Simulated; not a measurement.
The Np⁴⁶⁺ ion; electrons: [Kr] 4d10 4f1 (high spin). Method: scalar-relativistic Kohn-Sham, SCAN, spin-polarised, spherical densities, finite nucleus; computed with the in-house radial solver.

```
Z 93
configuration [Kr] 4d10 4f1 5s0 5p0
relativity scalar-relativistic
functional scan,scan
spin polarised
nucleus finite rms 5.7436 fm
c 137.035999084
```

Wanted: the radial spin density.

The curve integrates to 1 unpaired electron, held by 4f (+1). Its largest value, 4.03 electrons/bohr, lies near r = 0.25 bohr. Regions of the opposite sign are negligible.

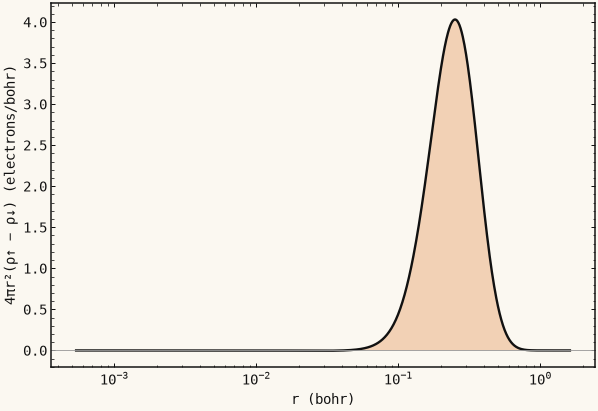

Run time: the run behind this took 0.2 s of wall time on one thread (processor not recorded).
